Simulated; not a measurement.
# States layer by layer in 1T-PtTe₂ bilayer

The density of states of 1T-PtTe₂ bilayer, projected onto the atoms of each layer (r²SCAN-D4, 12 × 12 k-points in the plane). Symbols along the top name the layers, the dashed line is the Fermi level. The brightest or darkest 1 % of values share one colour.

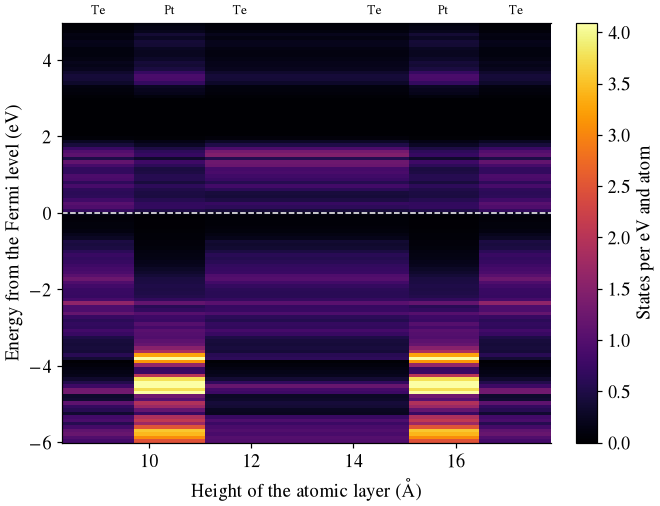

Within 1 eV of the Fermi level the Te layers at 9.0 and 17.2 Å have the most states, 0.51 per eV and atom, and the Pt layers at 10.4 and 15.8 Å the fewest, 0.30. Spin–orbit coupling is left out. Whether such a sheet can be made isn't tested here.

Values given without a source come from calculations.

Cost of the run (SCF, bands and DOS, r2SCAN-D4, Te2Pt, 6 atoms, k-mesh 12×12×1, cutoff 500 eV): 79 s of wall time on 4 threads of Arm Neoverse V1, shared host.
